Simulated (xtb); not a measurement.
**Run report: C2H7BSi, property calculation**

System: C2H7BSi, SMILES B1C[SiH2]C1.
Method: GFN2-xTB, GBSA solvent acetonitrile (xtb 6.7.1).

The geometry was optimised with GFN2-xTB.

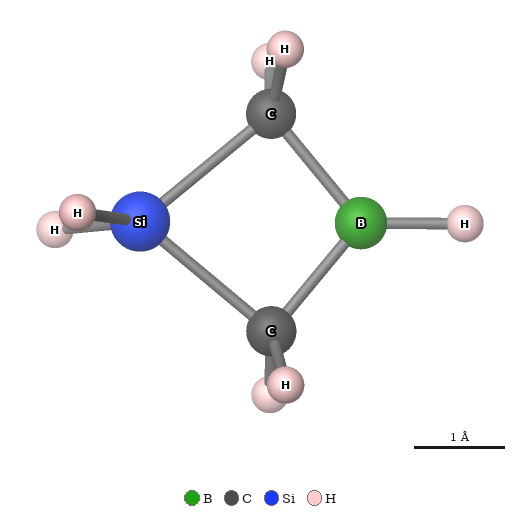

*The structure as given in the input (ball-and-stick view, seen on its broad side).*

Bond lengths as drawn: B–C 1.59 Å, B–H 1.17 Å, C–H 1.09 Å, C–Si 1.92 Å and H–Si 1.47 Å.

**Key numbers**

- outcome: converged
- electrons treated: 22
- total energy: −10.756282 hartree
- dispersion energy: −0.005907 hartree
- solvation energy: −0.002217 hartree
- basis functions: 29
- HOMO: −10.09 eV
- LUMO: −6.48 eV
- dipole moment: 0.60 D
- hardware: 1 thread of AMD EPYC (Zen 5), 176 GiB of memory available, shared host
- peak memory: 0.071 GiB

Settings noted for this run: method = gfn2-xtb; task = ceh; x = {"accuracy": 10, "max_iter": 30, "broyden_damping": 0.2}; geo = {"prev": 1}; partner = base; sm = GBSA; solvent = acetonitrile. These settings are looser than, or depart from, a standard set-up, so the numbers are not reference values for this system.

**Input file (geo.gen)**
```
11 C
 B C Si H
   1  1     -0.11552000      0.97192600     -0.76766800
   2  2      0.49240700      0.90745000      0.69805800
   3  3      0.13453600     -0.97774200      0.76350100
   4  2     -0.53464300     -0.54456200     -0.98364800
   5  4     -0.22094900      1.88526800     -1.49218800
   6  4     -0.02086400      1.51726400      1.44057200
   7  4      1.54132900      1.19442600      0.76953100
   8  4      1.31073100     -1.85128000      0.80196500
   9  4     -0.86539800     -1.40960900      1.74383600
  10  4     -0.05366800     -1.04463600     -1.82333200
  11  4     -1.60256100     -0.70540500     -1.13012800
```

**File detailed.inp**
```
$scc
   broydamp=0.2
$end
```

Launch command:
```bash
xtb geo.gen -c 0 -u 0 --gbsa acetonitrile --acc 10 --iterations 30 -I detailed.inp --ceh | tee out.txt
```

**Log**
```
* xtb version 6.7.1
   ID    Z sym.   atoms
    1    5 B      1
    2    6 C      2, 4
    3   14 Si     3
    4    1 H      5-11

           -------------------------------------------------
          |                Calculation Setup                |
           -------------------------------------------------

          program call               : xtb geo.gen -c 0 -u 0 --gbsa acetonitrile --acc 10 --iterations 30 -I detailed.inp --ceh
          coordinate file            : geo.gen
          omp threads                :                     1

molecular fragmentation (1/2 indicates fragments):
11112111211
# atoms in fragment 1/2:     9     2
 fragment masses (1/2) :       67.96        2.02
CMA distance (Bohr)    :   1.388
constraining FC (au)   :  0.0500
------------------------------------
 Calculation of CEH charges
 CEH charges written to ceh.charges
------------------------------------

           -------------------------------------------------
          |                 G F N 2 - x T B                 |
           -------------------------------------------------

      * Hamiltonian:
        H0-scaling (s, p, d)           1.850000    2.230000    2.230000
        zeta-weighting                 0.500000
      * Dispersion:
        s8                             2.700000
        a1                             0.520000
        a2                             5.000000
        s9                             5.000000
      * Repulsion:
        kExp                           1.500000    1.000000
        rExp                           1.000000
      * Coulomb:
        alpha                          2.000000
        third order                    shell-resolved
        anisotropic                    true
        a3                             3.000000
        a5                             4.000000
        cn-shift                       1.200000
        cn-exp                         4.000000
        max-rad                        5.000000

      * Solvation model:               GBSA
        Solvent                        acetonitrile
        Parameter file                 internal GFN2-xTB/GBSA
        Dielectric constant                3.7500E+01
        Reference state                gsolv [1 M gas/solution]
        Free energy shift                  2.0473E-03 Eh       1.2847E+00 kcal/mol
        Temperature                        2.9815E+02 K
        Density                            7.8600E-01 kg/L
        Solvent mass                       4.1050E+01 g/mol
        Interaction kernel             Still
        Born radius scaling (c1)           1.5800E+00
        Born radii integrator          GBOBC
        Born offset                        1.3788E-02 a0       2.6056E-02 AA
        H-bond correction              true
        Ion screening                  false
        Surface tension                    1.0000E-05 Eh       1.5569E+01 dyn/cm
        Grid points                               230 per atom

          ...................................................
          :                      SETUP                      :
          :.................................................:
          :  # basis functions                  29          :
          :  # atomic orbitals                  28          :
          :  # shells                           16          :
          :  # electrons                        22          :
          :  max. iterations                    30          :
          :  Hamiltonian                  GFN2-xTB          :
          :  restarted?                      false          :
          :  GBSA solvation                   true          :
          :  PC potential                    false          :
          :  electronic temp.          300.0000000     K    :
          :  accuracy                   10.0000000          :
          :  -> integral cutoff          0.2000000E+02      :
          :  -> integral neglect         0.1000000E-06      :
          :  -> SCF convergence          0.1000000E-04 Eh   :
          :  -> wf. convergence          0.1000000E-02 e    :
          :  Broyden damping             0.2000000          :
          :  net charge                          0          :
          :  unpaired electrons                  0          :
          ...................................................

 iter      E             dE          RMSdq      gap      omega  full diag
   1    -10.6053213 -0.106053E+02  0.787E+00    5.67       0.0  T
   2    -10.8429388 -0.237617E+00  0.615E+00    3.96       1.0  T
   3    -10.8897412 -0.468024E-01  0.408E+00    2.89       1.0  T
   4    -10.8920084 -0.226715E-02  0.148E+00    3.90       1.0  T
   5    -10.8921453 -0.136956E-03  0.108E+00    3.42       1.0  T
   6    -10.8956708 -0.352549E-02  0.430E-01    3.78       1.0  T
   7    -10.8956959 -0.251019E-04  0.450E-01    3.48       1.0  T
   8    -10.8968125 -0.111660E-02  0.100E-01    3.56       1.0  T
   9    -10.8968592 -0.466642E-04  0.520E-02    3.62       1.0  T
  10    -10.8968584  0.749638E-06  0.398E-02    3.62       1.0  T
  11    -10.8968677 -0.930949E-05  0.101E-02    3.60       3.0  T
  12    -10.8968680 -0.289141E-06  0.592E-03    3.61       5.1  T
  13    -10.8968684 -0.341407E-06  0.224E-03    3.61      13.4  T

   *** convergence criteria satisfied after 13 iterations ***

         #    Occupation            Energy/Eh            Energy/eV
      -------------------------------------------------------------
         1        2.0000           -0.7231356             -19.6775
       ...           ...                  ...                  ...
         5        2.0000           -0.4644756             -12.6390
         6        2.0000           -0.4561181             -12.4116
         7        2.0000           -0.4467124             -12.1557
         8        2.0000           -0.4250941             -11.5674
         9        2.0000           -0.3977465             -10.8232
        10        2.0000           -0.3748490             -10.2002
        11        2.0000           -0.3706267             -10.0853 (HOMO)
        12                         -0.2379898              -6.4760 (LUMO)
        13                         -0.1937551              -5.2723
        14                         -0.1597089              -4.3459
        15                         -0.1483190              -4.0360
        16                         -0.0678047              -1.8451
       ...                                ...                  ...
        28                          0.7259745              19.7548
      -------------------------------------------------------------
                  HL-Gap            0.1326369 Eh            3.6092 eV
             Fermi-level           -0.3043083 Eh           -8.2806 eV

 SCC (total)                   0 d,  0 h,  0 min,  0.003 sec
 SCC setup                      ...        0 min,  0.000 sec (  5.381%)
 Dispersion                     ...        0 min,  0.000 sec (  0.975%)
 classical contributions        ...        0 min,  0.000 sec (  0.341%)
 integral evaluation            ...        0 min,  0.000 sec ( 15.437%)
 iterations                     ...        0 min,  0.001 sec ( 47.581%)
 molecular gradient             ...        0 min,  0.001 sec ( 28.782%)
 printout                       ...        0 min,  0.000 sec (  1.236%)

         :::::::::::::::::::::::::::::::::::::::::::::::::::::
         ::                     SUMMARY                     ::
         :::::::::::::::::::::::::::::::::::::::::::::::::::::
         :: total energy             -10.756282383791 Eh    ::
         :: total w/o Gsasa/hb       -10.754123936660 Eh    ::
         :: gradient norm              0.002798911252 Eh/a0 ::
         :: HOMO-LUMO gap              3.609234132077 eV    ::
         ::.................................................::
         :: SCC energy               -10.896863321722 Eh    ::
         :: -> isotropic ES            0.036808064085 Eh    ::
         :: -> anisotropic ES          0.004758796555 Eh    ::
         :: -> anisotropic XC          0.004718606483 Eh    ::
         :: -> dispersion             -0.005906518093 Eh    ::
         :: -> Gsolv                  -0.002217019859 Eh    ::
         ::    -> Gelec               -0.000058572729 Eh    ::
         ::    -> Gsasa               -0.003464006370 Eh    ::
         ::    -> Ghb                 -0.000741716113 Eh    ::
         ::    -> Gshift               0.002047275352 Eh    ::
         :: repulsion energy           0.140580937931 Eh    ::
         :: add. restraining           0.000000000000 Eh    ::
         :: total charge              -0.000000000000 e     ::
         :::::::::::::::::::::::::::::::::::::::::::::::::::::

           -------------------------------------------------
          |                Property Printout                |
           -------------------------------------------------

    * Orbital Energies and Occupations

         #    Occupation            Energy/Eh            Energy/eV
      -------------------------------------------------------------
         1        2.0000           -0.7231356             -19.6775
         2        2.0000           -0.5504094             -14.9774
         3        2.0000           -0.5411817             -14.7263
         4        2.0000           -0.4850348             -13.1985
         5        2.0000           -0.4644756             -12.6390
         6        2.0000           -0.4561181             -12.4116
         7        2.0000           -0.4467124             -12.1557
         8        2.0000           -0.4250941             -11.5674
         9        2.0000           -0.3977465             -10.8232
        10        2.0000           -0.3748490             -10.2002
        11        2.0000           -0.3706267             -10.0853 (HOMO)
        12                         -0.2379898              -6.4760 (LUMO)
        13                         -0.1937551              -5.2723
        14                         -0.1597089              -4.3459
        15                         -0.1483190              -4.0360
        16                         -0.0678047              -1.8451
        17                         -0.0495171              -1.3474
        18                          0.1604390               4.3658
        19                          0.1731452               4.7115
        20                          0.2277704               6.1979
        21                          0.2327201               6.3326
        22                          0.2415263               6.5723
       ...                                ...                  ...
        28                          0.7259745              19.7548
      -------------------------------------------------------------
                  HL-Gap            0.1326369 Eh            3.6092 eV
             Fermi-level           -0.3043083 Eh           -8.2806 eV

     #   Z          covCN         q      C6AA      α(0)
     1   5 B        3.085     0.255    17.435     6.964
     2   6 C        3.627    -0.257    26.224     7.377
     3  14 Si       3.929     0.462    97.652    18.898
     4   6 C        3.627    -0.257    26.225     7.377
     5   1 H        0.939    -0.124     6.494     3.984
     6   1 H        0.925     0.028     2.610     2.526
     7   1 H        0.925     0.028     2.615     2.529
     8   1 H        0.918    -0.096     5.420     3.641
     9   1 H        0.918    -0.095     5.409     3.637
    10   1 H        0.925     0.028     2.621     2.532
    11   1 H        0.925     0.029     2.604     2.523

 Mol. C6AA /au·bohr⁶  :       1423.501724
 Mol. C8AA /au·bohr⁸  :      44490.758997
 Mol. α(0) /au        :         61.989579

Wiberg/Mayer (AO) data.
largest (>0.10) Wiberg bond orders for each atom

 ---------------------------------------------------------------------------
     #   Z sym  total        # sym  WBO       # sym  WBO       # sym  WBO
 ---------------------------------------------------------------------------
     1   5 B    3.196 --     4 C    1.058     2 C    1.058     5 H    0.964
     2   6 C    3.959 --     1 B    1.058     6 H    0.958     7 H    0.957
                             3 Si   0.889
     3  14 Si   3.551 --     2 C    0.889     4 C    0.889     8 H    0.880
                             9 H    0.880
     4   6 C    3.959 --     1 B    1.058    10 H    0.958    11 H    0.956
                             3 Si   0.889
     5   1 H    0.984 --     1 B    0.964
     6   1 H    0.999 --     2 C    0.958
     7   1 H    0.999 --     2 C    0.957
     8   1 H    0.991 --     3 Si   0.880
     9   1 H    0.991 --     3 Si   0.880
    10   1 H    0.999 --     4 C    0.958
    11   1 H    0.999 --     4 C    0.956
 ---------------------------------------------------------------------------

Topologies differ in total number of bonds
Writing topology from bond orders to xtbtopo.mol

molecular dipole:
                 x           y           z       tot (Debye)
 q only:        0.044      -0.363       0.288
   full:        0.019      -0.182       0.146       0.595
molecular quadrupole (traceless):
                xx          xy          yy          xz          yz          zz
 q only:        0.615      -0.141      -0.405      -0.342       0.294      -0.209
  q+dip:        1.341       0.138      -1.076      -0.425       1.538      -0.265
   full:        1.864      -0.046      -1.391      -0.754       1.667      -0.473

           -------------------------------------------------
          | TOTAL ENERGY              -10.756282383791 Eh   |
          | GRADIENT NORM               0.002798911252 Eh/α |
          | HOMO-LUMO GAP               3.609234132077 eV   |
           -------------------------------------------------

------------------------------------------------------------------------
------------------------------------------------------------------------
 total:
 *  cpu-time:     0 d,  0 h,  0 min,  0.010 sec
 * ratio c/w:     1.000 speedup
 SCF:
 *  cpu-time:     0 d,  0 h,  0 min,  0.003 sec
 * ratio c/w:     1.000 speedup
```

**Standard error**
```
normal termination of xtb
```
